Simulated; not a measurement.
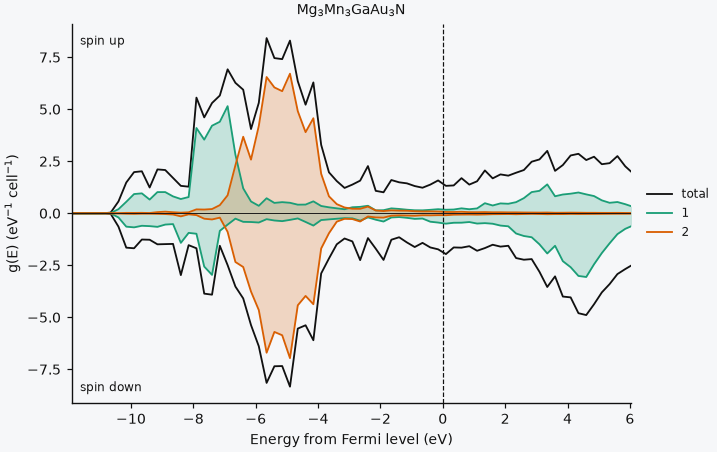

Density of states. Energies are counted from the Fermi level. The partial curves are projected on Löwdin-orthogonalised atomic shells; they sum to less than the total at higher energies, where shells without a projector contribute. Spin-down states are drawn negative.

The material is Mg$_{3}$Mn$_{3}$GaAu$_{3}$N (interface cell), 11 atoms in the cell.

Level of theory: DFT with r2SCAN, PAW plane waves, Ueff = 5.86 eV on Mn d, spin-polarised, 5×5×2 k mesh, 500 eV cutoff, Fermi-Dirac smearing of 0.1 eV.

Question: Assign each number in the legend. The candidates: Au 5d, Mn 3d.

Answer: 1 is Mn 3d; 2 is Au 5d.

Question: What is the density of states at the Fermi level?

Answer: It is a metal. The density of states at the Fermi level is about 3.3 per eV and cell (mean within 0.25 eV), or 0.3 per atom.

The atoms aren't at rest in this cell (largest force 6.7 eV/Å), so the relaxed material can differ. Spin-orbit coupling is left out, which matters for Au.

Timing: the run behind this (11 atoms in its input) took 6.1 min of wall time on 2 threads (processor not recorded). The program was a development build.
